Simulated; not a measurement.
# 80SiO₂–20Na₂O (mol %) glass: pair distribution functions

An 80SiO₂–20Na₂O (mol %) glass at 2.56 g/cm³. 75 atoms were held at 4000 K as a melt, then quenched to 300 K at 60 K/ps, with the pair potential of Pedone and co-workers (2006). After that cell and atoms were relaxed with PBE+D3(BJ), which took the density from 2.44 to 2.56 g/cm³. g(r) compares the number of pairs at each distance with that of a uniform spread of atoms; distances are smeared by 0.05 Å.

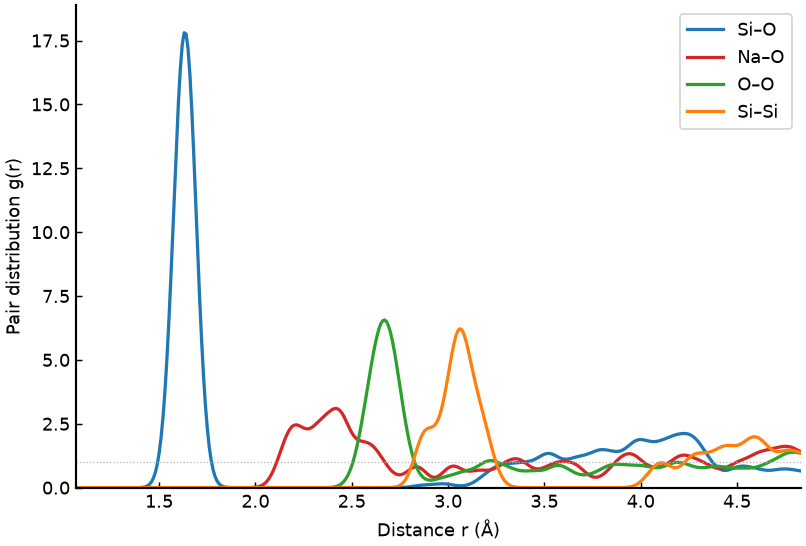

The Si–O bonds average 1.64 Å, with a spread of 0.03 Å, and no Si–O pair lies between 1.72 and 2.86 Å, so neighbours can be counted without a choice of cutoff: every Si atom has four. The first O–O peak is at 2.66 Å, 1.62 times the bond length; in a regular tetrahedron the edge is 1.63 times the distance from the centre to a corner. g(r) of Na–O peaks at 2.4 Å. The first shell has no sharp end: counted to 2.9 Å, a Na atom has 4.9 O neighbours on average, and 0.1 Å less or more makes that 4.4 or 5.0. Beyond 4.8 Å, half the width of the box, the cell's own copies would show.

Unless a measurement is named, the values are calculated.

The run (cell relaxation, PBE+D3(BJ), Na2Si4O9, 75 atoms, k-mesh 1×1×1, cutoff 420 eV) took 37 s on 8 threads of Arm Neoverse V2, shared host.
